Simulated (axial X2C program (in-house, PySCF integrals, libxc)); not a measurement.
**Run report: OsB⁺, relativistic diatomic calculation**

OsB⁺, single determinant with M_S = 1 and |Λ| = 0. Computed at this level: HF, spin-free X2C-1e, Os dyall-cv3z, B dyall-v3z (cores contracted) (axial X2C program (in-house, PySCF integrals, libxc)).

### Input file
```
{"zs": [76, 5], "q": 1, "bas": ["dyall-cv3z", "dyall-v3z"], "levels": ["PBE0", "HF", "M06"], "cc": true, "r0": 2.14, "thr": -2.0, "nmax": 90, "npts": 10, "nst": 2, "ntry": 6}
```

The line is the task of a batch: nuclear charges, charge, bases, the levels to run, a first guess of the distance and further settings. This report covers HF without spin-orbit coupling. The log is that of the reference distance 1.787 Å.

The run was one of a batch that the task file lists, launched with:
```bash
python <driver script> task.json out
```

### The program's output
```
spin-free X2C-1e  HF
basis functions 220  fitting functions 1146  grid points 5076
iter        total energy     max residual
   1     -17274.547114867     1.07e+00
   2     -17274.588663763     1.89e-02
   3     -17274.591221043     1.39e-01
   4     -17274.594256966     4.41e-02
   5     -17274.595366808     1.42e-02
   6     -17274.595949248     2.79e-02
   7     -17274.596154061     1.19e-02
   8     -17274.596209540     1.14e-03
   9     -17274.596222172     2.82e-03
  10     -17274.596233456     1.61e-03
  11     -17274.596240295     3.13e-04
  12     -17274.596244047     6.42e-04
  13     -17274.596244913     3.74e-04
  14     -17274.596245050     3.80e-05
  15     -17274.596245072     3.55e-05
  16     -17274.596245077     2.44e-05
  17     -17274.596245077     3.74e-06
  18     -17274.596245077     1.10e-06
converged
one-electron -23905.02708114  Coulomb 6861.17605263  exact exchange -343.27310697  xc functional 0.00000000  nuclear repulsion 112.52789040
correlated 10  virtual 276  natural virtual 90  E(MP2) -0.285256918  MP2 remainder -0.011073945
iter   CCSD correlation   residual
   1     -0.256995338   1.59e-01
   2     -0.266959963   7.53e-02
   3     -0.271736869   3.88e-02
   4     -0.272853605   1.78e-02
   5     -0.273468372   8.70e-03
   6     -0.273565015   3.52e-03
   7     -0.273590358   1.79e-03
   8     -0.273607997   9.18e-04
   9     -0.273594275   4.83e-04
  10     -0.273603363   1.81e-04
  11     -0.273599095   8.25e-05
  12     -0.273600140   3.81e-05
  13     -0.273599802   1.77e-05
  14     -0.273599608   8.07e-06
  15     -0.273599618   3.18e-06
(T) -0.016731656152578323  T1 0.0624  D1 0.1364  max T2 0.063
```

### The points of the curve

```
R (Å)    E (hartree)  dipole (D; origin at the first atom, positive when the second is positive)  highest filled (eV)  lowest empty (eV)
1.680  −17274.583218                                                                       −0.40               −16.61              −5.66
1.733  −17274.591564                                                                       −0.29               −16.56              −5.68
1.787  −17274.596245                                                                       −0.16               −16.42              −5.70
1.849  −17274.598033                                                                        0.03               −16.12              −5.74
1.912  −17274.596753                                                                        0.28               −15.86              −5.78
```

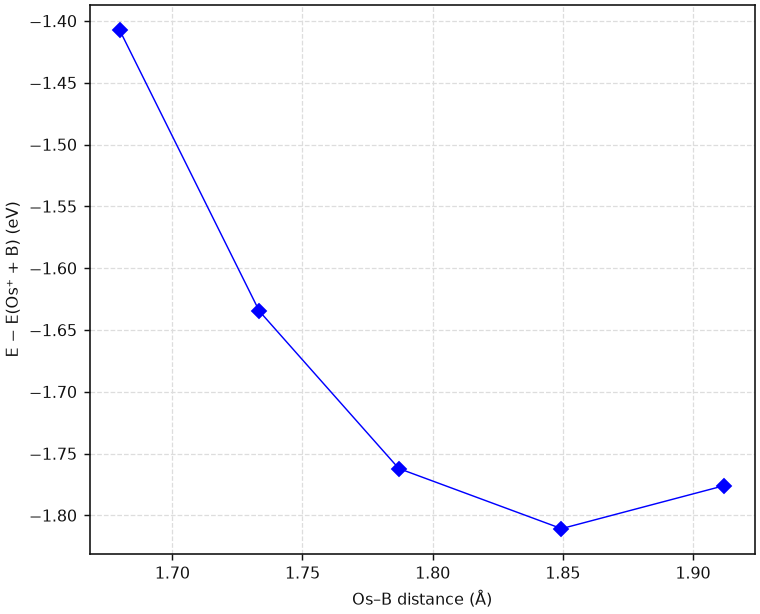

Fig. 1: Energy at 5 bond lengths, for one set of occupations held fixed; the line joins the points. The lowest point is at 1.85 Å; the points are too few or too rough near it for spectroscopic constants. The lowest point lies 1.81 eV below Os⁺ + B.

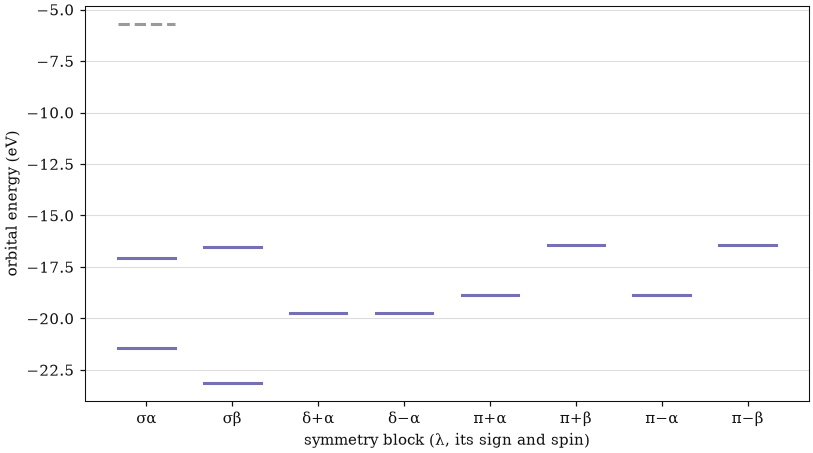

Fig. 2: Orbital energies near the frontier at 1.79 Å, filled (solid) and empty (dashed); a label such as π−α means λ = −1 and α spin. The highest filled orbital (π+β; 69 % Os d, 25 % B p) lies at −16.42 eV, the lowest empty one (σα; 52 % Os p, 16 % B p) at −5.70 eV.

### Results in brief

```
                    quantity                                                                 value
                     outcome                                                             converged
largest ⟨S²⟩ along the curve                                                                  3.11
                    hardware  1 thread of Arm Neoverse V1, 24 GiB of memory available, shared host
                   wall time                                                                 7.1 s
                 peak memory                                                              0.68 GiB
```

### Notes

Hartree–Fock lacks correlation, so it usually binds too weakly. ⟨S²⟩ reaches 3.11 where a pure state of this multiplicity has 2.00, so the determinant is spin-contaminated. Limits: 5 of the 10 points asked for were kept.
